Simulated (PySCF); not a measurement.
**C2H9Al2ClO2: a changed input and its effect**

System: C2H9Al2ClO2.
Method of run 1: GIAO PBE0/pcSseg-1 NMR shielding, non-relativistic, gas phase (PySCF 2.14.0).

The geometry comes from this level: PBE0-D3(BJ)/def2-SVP. Text and figures count atoms from 1; the logs count them from 0 in places.

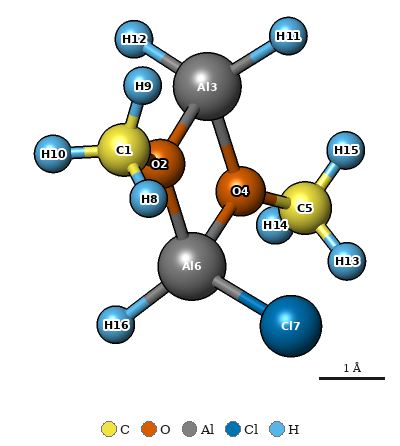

**Figure 1.** The structure (ball-and-stick view, seen at a tilt; atoms are numbered from 1 in the order of the input). Sticks mark near contacts. Bond lengths as drawn: Al–Cl 2.12 Å, Al–H 1.58 to 1.59 Å, Al–O 1.84 to 1.87 Å, C–H 1.10 Å and C–O 1.41 Å.

## Input file, run 1
```
{"job": {"kind": "nmr", "xc": "PBE0", "basis": "pcSseg-1"}, "charge": 0, "multiplicity": 1}
C      2.454774     0.007949    -0.890093
O      1.193315     0.003469    -0.252135
Al     0.120335     1.414078     0.349481
O     -1.086461    -0.007601     0.513829
C     -2.495657     0.016955     0.634830
Al    -0.000145    -1.384570    -0.051724
Cl    -0.643422    -2.053775    -1.960171
H      2.450022    -0.699448    -1.733425
H      2.673330     1.010847    -1.286475
H      3.247707    -0.276141    -0.181127
H     -0.305742     2.392581    -0.828683
H      0.611162     1.954354     1.760075
H     -2.946694    -0.679179    -0.088928
H     -2.799103    -0.268590     1.653746
H     -2.874768     1.027358     0.419451
H      0.378837    -2.469792     1.025077
```

The first line tells a small driver script what to run in PySCF; the rest is the geometry in Å.

Launched with:
```bash
OMP_NUM_THREADS=1 python <driver script> task.json out
```

Hardware: 1 CPU thread, shared host.

## Output (run 1)
```
coarse grid: 14800 points
cycle   1  E = -1176.4720120155  dE =  4.602e-01  |g| = 8.137e-01  |ddm| = 3.457e+00
cycle   2  E = -1176.3361518908  dE =  1.359e-01  |g| = 1.200e+00  |ddm| = 1.341e+00
cycle   3  E = -1176.5896958217  dE = -2.535e-01  |g| = 9.836e-02  |ddm| = 8.956e-01
cycle   4  E = -1176.5915577545  dE = -1.862e-03  |g| = 3.660e-02  |ddm| = 1.309e-01
cycle   5  E = -1176.5918426963  dE = -2.849e-04  |g| = 4.454e-03  |ddm| = 4.222e-02
cycle   6  E = -1176.5918464291  dE = -3.733e-06  |g| = 9.011e-04  |ddm| = 5.015e-03
final grid: 128712 points
cycle   7  E = -1176.6490139138  dE = -2.018e-05  |g| = 1.177e-02  |ddm| = 1.768e-02
cycle   8  E = -1176.6489905727  dE =  2.334e-05  |g| = 1.649e-02  |ddm| = 1.457e-02
cycle   9  E = -1176.6490376746  dE = -4.710e-05  |g| = 1.439e-03  |ddm| = 9.659e-03
cycle  10  E = -1176.6490381040  dE = -4.293e-07  |g| = 2.226e-04  |ddm| = 1.353e-03
cycle  11  E = -1176.6490381144  dE = -1.045e-08  |g| = 3.385e-05  |ddm| = 1.786e-04
cycle  12  E = -1176.6490381146  dE = -2.278e-10  |g| = 6.835e-06  |ddm| = 4.105e-05
converged SCF energy = -1176.6490381146

GIAO shielding tensors (ppm)
atom      isotropic    diamagn.    paramagn.     s11        s22        s33       span
  0 C      133.438     238.819    -105.381    102.594    112.327    185.395     82.800
  1 O      318.798     405.291     -86.493    289.797    304.134    362.463     72.666
  2 Al     427.226     796.338    -369.111    358.328    403.242    520.108    161.780
  3 O      319.554     404.931     -85.378    286.282    309.266    363.112     76.829
  4 C      133.145     239.117    -105.972    102.285    111.996    185.152     82.867
  5 Al     454.579     796.417    -341.837    421.816    424.205    517.718     95.902
  6 Cl     966.961    1150.663    -183.703    898.674    911.825   1090.384    191.709
  7 H       27.428      27.643      -0.216     22.126     26.552     33.605     11.479
  8 H       27.663      27.706      -0.042     23.317     25.180     34.493     11.176
  9 H       27.609      27.073       0.536     23.120     24.856     34.851     11.731
 10 H       27.061      30.809      -3.747     24.267     24.934     31.984      7.717
 11 H       27.106      30.326      -3.220     24.258     24.401     32.659      8.401
 12 H       27.393      27.829      -0.436     21.988     26.786     33.404     11.416
 13 H       27.627      27.089       0.538     23.136     24.868     34.878     11.742
 14 H       27.658      27.875      -0.216     23.317     25.230     34.428     11.110
 15 H       27.229      29.649      -2.420     23.727     24.483     33.478      9.751
```

Run 2 used a changed input.

## The two runs side by side

| quantity | run 1 | run 2 |
| --- | --- | --- |
| outcome | converged | converged |
| total energy (hartree) | −1176.649038 | −1174.187806 |
| HOMO (eV) | −7.96 | −11.20 |
| LUMO (eV) | −0.34 | 2.54 |
| dipole moment (D) | 1.37 | 1.49 |
| shielding of C1 (ppm) | 133.4 | 144.1 |
| shielding of O2 (ppm) | 318.8 | 342.2 |
| shielding of Al3 (ppm) | 427.2 | 475.5 |
| shielding of O4 (ppm) | 319.6 | 343.1 |
| shielding of C5 (ppm) | 133.1 | 143.8 |
| shielding of Al6 (ppm) | 454.6 | 496.9 |
| shielding of Cl7 (ppm) | 967.0 | 1023.0 |
| SCF iterations | 12 | 10 |
| basis functions | 185 | 185 |
| wall time (shared host) | 51 s | 25 s |

What was changed in the input?

The change (lines with − go, lines with + come):
```diff
-"xc": "PBE0"
+"xc": "HF"
+"pop": false
```

The total energies belong to different methods, so their difference says nothing on which is more stable or more accurate. The HOMO goes from −7.96 to −11.20 eV. The LUMO goes from −0.34 to 2.54 eV. The dipole moment goes from 1.37 to 1.49 D. Of all shieldings, the largest change is that of Cl7, by +56.1 ppm. The method changes from PBE0 to HF. The SCF takes 10 iterations against 12.

## Output (run 2)
```
final grid: 128712 points
cycle   1  E = -1174.0576260538  dE =  6.469e-01  |g| = 7.009e-01  |ddm| = 3.317e+00
cycle   2  E = -1174.1602976091  dE = -1.027e-01  |g| = 3.822e-01  |ddm| = 7.214e-01
cycle   3  E = -1174.1862220091  dE = -2.592e-02  |g| = 7.249e-02  |ddm| = 2.592e-01
cycle   4  E = -1174.1877201477  dE = -1.498e-03  |g| = 1.800e-02  |ddm| = 9.742e-02
cycle   5  E = -1174.1878034555  dE = -8.331e-05  |g| = 2.551e-03  |ddm| = 2.040e-02
cycle   6  E = -1174.1878062190  dE = -2.764e-06  |g| = 5.401e-04  |ddm| = 4.996e-03
cycle   7  E = -1174.1878063835  dE = -1.645e-07  |g| = 1.672e-04  |ddm| = 1.227e-03
cycle   8  E = -1174.1878063991  dE = -1.551e-08  |g| = 4.997e-05  |ddm| = 3.633e-04
cycle   9  E = -1174.1878064005  dE = -1.473e-09  |g| = 1.127e-05  |ddm| = 1.166e-04
cycle  10  E = -1174.1878064006  dE = -7.321e-11  |g| = 2.775e-06  |ddm| = 2.681e-05
converged SCF energy = -1174.1878064006

GIAO shielding tensors (ppm)
atom      isotropic    diamagn.    paramagn.     s11        s22        s33       span
  0 C      144.058     235.296     -91.238    117.438    125.180    189.557     72.119
  1 O      342.243     410.109     -67.866    314.749    333.454    378.527     63.778
  2 Al     475.499     792.963    -317.464    418.250    445.586    562.660    144.410
  3 O      343.109     409.744     -66.635    312.532    337.241    379.553     67.022
  4 C      143.838     235.607     -91.769    117.216    124.885    189.413     72.197
  5 Al     496.850     792.850    -295.999    461.267    470.089    559.195     97.928
  6 Cl    1023.044    1150.459    -127.415    973.608    978.758   1116.767    143.159
  7 H       27.969      27.504       0.466     22.376     27.345     34.187     11.811
  8 H       28.156      27.621       0.535     23.514     25.772     35.183     11.669
  9 H       28.108      27.125       0.983     23.443     25.296     35.585     12.143
 10 H       27.901      31.121      -3.220     25.130     25.650     32.923      7.793
 11 H       27.926      30.685      -2.759     24.977     25.196     33.604      8.626
 12 H       27.939      27.661       0.278     22.240     27.608     33.969     11.730
 13 H       28.118      27.156       0.962     23.452     25.281     35.621     12.169
 14 H       28.151      27.771       0.381     23.503     25.833     35.118     11.614
 15 H       28.038      30.016      -1.978     24.542     25.258     34.314      9.772
```

Hardware for the timed runs behind this: one thread of Arm Neoverse N1. The machines were shared with other jobs.
